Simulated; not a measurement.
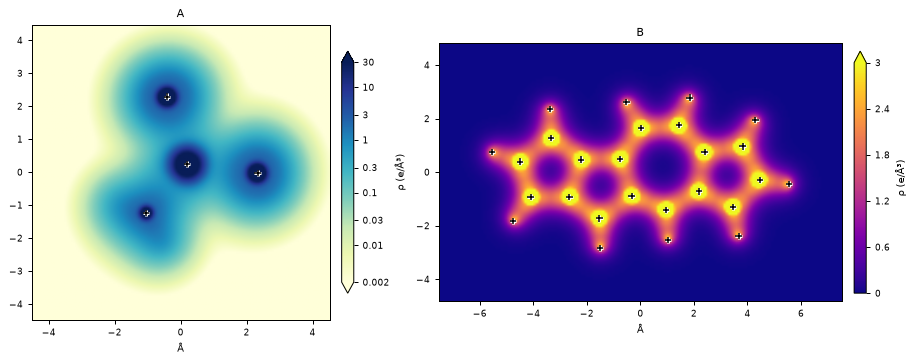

The electron density of 2 systems, each on a plane through atoms (crosses mark nuclei in the plane).

Theory: RKS PBE0-D4/def2-TZVP.

System 1: CH3Cl2Ga (GaCl2Me), the plane of atoms Cl2, Ga1 and C4. Geometry: r2SCAN-D4/def2-SVP.

```xyz
7

Ga    0.4633    0.8096    0.0046
Cl    2.6074    0.9256    0.0234
Cl   -0.5079    2.7239   -0.0474
C    -0.5039   -0.8715    0.0143
H    -0.5842   -1.2380   -1.0210
H    -1.5158   -0.7299    0.4187
H     0.0411   -1.6196    0.6074
```

System 2: C16H10, the molecular plane. Geometry: PBE-D4/def2-SVP.

```yaml
atoms:
  - { symbol: C, position_ang: [4.4995, -0.3551, 0.3548] }
  - { symbol: C, position_ang: [4.0845, 0.9685, 0.2638] }
  - { symbol: C, position_ang: [2.6400, 0.9418, 0.1562] }
  - { symbol: C, position_ang: [1.5172, 1.7402, 0.0367] }
  - { symbol: C, position_ang: [0.3234, 0.9022, -0.0158] }
  - { symbol: C, position_ang: [-0.9693, 1.4091, -0.1352] }
  - { symbol: C, position_ang: [-2.1876, 0.7026, -0.1953] }
  - { symbol: C, position_ang: [-3.4689, 1.2804, -0.3164] }
  - { symbol: C, position_ang: [-4.4464, 0.2430, -0.3442] }
  - { symbol: C, position_ang: [-3.8010, -0.9938, -0.2411] }
  - { symbol: C, position_ang: [-2.3880, -0.7658, -0.1458] }
  - { symbol: C, position_ang: [-1.4247, -1.7666, -0.0297] }
  - { symbol: C, position_ang: [-0.0183, -1.6541, 0.0708] }
  - { symbol: C, position_ang: [0.7601, -0.4973, 0.0785] }
  - { symbol: C, position_ang: [2.2091, -0.4488, 0.1850] }
  - { symbol: C, position_ang: [3.3420, -1.2437, 0.3050] }
  - { symbol: H, position_ang: [5.5395, -0.6964, 0.4487] }
  - { symbol: H, position_ang: [4.7277, 1.8574, 0.2729] }
  - { symbol: H, position_ang: [1.4807, 2.8390, -0.0141] }
  - { symbol: H, position_ang: [-1.0530, 2.5090, -0.1893] }
  - { symbol: H, position_ang: [-3.6691, 2.3589, -0.3788] }
  - { symbol: H, position_ang: [-5.5307, 0.3958, -0.4320] }
  - { symbol: H, position_ang: [-4.2752, -1.9842, -0.2327] }
  - { symbol: H, position_ang: [-1.8184, -2.7980, -0.0137] }
  - { symbol: H, position_ang: [0.5351, -2.6037, 0.1541] }
  - { symbol: H, position_ang: [3.3918, -2.3404, 0.3575] }
```

> Match each panel to its system.

Panel A is system 1, CH3Cl2Ga: the plane holds Ga, Cl and C. C–Ga (1.94 Å): ρ at the midpoint is about 0.82 e/Å³. Panel B is system 2, C16H10: the plane holds C and H. C–C (1.38 Å): ρ at the midpoint is about 2.2 e/Å³.

Of two timed runs behind this (PBE0-D4/def2-TZVP single point; inputs of 7 to 26 atoms), the shorter took 2.8 s of wall time and the longer 48 s, on 4 threads of Arm Neoverse V2. Launch command of the longer: `dft run in.yaml --threads 4 --pin off --events-out ev --progress --plain --max-ram 6963MiB`. The hosts were shared, and the program was a development build.
